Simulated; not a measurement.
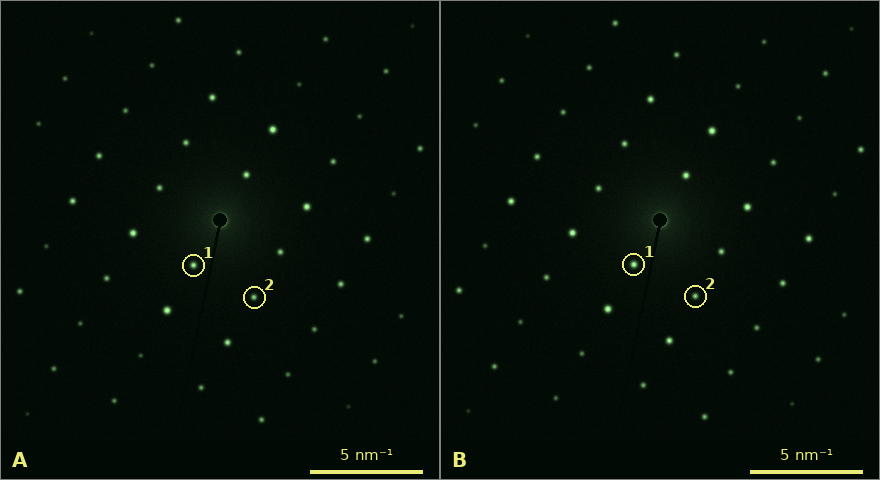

Kinematic electron diffraction patterns (300 kV, B = 0.5 Å², same scale) along [101] of the run's own cell, for the start and the end of one relaxation of Si3O with DFT PBE, scalar-relativistic, plane waves, PAW. k mesh 10×10×4. The start is a generated model structure, and the relaxation ends in the nearest stationary point of its symmetry, not necessarily the ground state. Spot 1 is 0 -1 0 and spot 2 is 1 -1 -1 in both.

Start structure:

```yaml
crystal:
  lattice:
    - [3.53399, 0.00000, 0.00000]
    - [0.12546, 4.38925, 0.00000]
    - [0.51551, 1.72114, 8.81911]
  atoms:
    - { symbol: Si, position: [0.51859, 0.14368, 0.75914] }
    - { symbol: Si, position: [0.61628, 0.73348, 0.31940] }
    - { symbol: Si, position: [0.03284, 0.77515, 0.75439] }
    - { symbol: Si, position: [0.66123, 0.28259, 0.19164] }
    - { symbol: Si, position: [0.56751, 0.62763, 0.59353] }
    - { symbol: Si, position: [0.36953, 0.44994, 0.94766] }
    - { symbol: O, position: [0.11576, 0.27611, 0.10889] }
    - { symbol: O, position: [0.11827, 0.71141, 0.32536] }
```

Which pattern belongs to the start structure, and which to the relaxed one?

B is the start: its cell gives d(1) = 4.308 Å, d(2) = 2.647 Å and an angle of 55.2°. A is the relaxed structure, with d(1) = 4.244 Å (-1.5 %), d(2) = 2.632 Å (-0.5 %) and 54.1°.

Name reflections whose intensity changes strongly on relaxation.

2 -2 -2 goes from 11 to 4.7 % of the strongest spot.

What did the relaxation do to the structure and the energy?

The volume changed by -0.6 % to 17.00 Å³ an atom; with the mean shift removed, the atoms moved by up to 0.16 Å relative to the cell; the space group stayed P1 (No. 1); the free energy fell by 1.7 meV an atom. Relaxed cell: a = 3.562 Å, b = 4.308 Å, c = 9.007 Å, α = 80.24°, β = 87.05°, γ = 88.24°.

Run time: the PBE cell relaxation behind this (8 atoms in its input) needed 9.5 min of wall time on one thread of Intel Xeon Platinum 8488C (Sapphire Rapids), with a peak memory of 0.86 GiB. Launch command: `dft run input.yaml --threads 1 --pin off --max-ram 2560MiB --backend cpu --events-out ev --progress --plain --runs-dir out`. The host was shared, so the time is rough. The program was a development build.
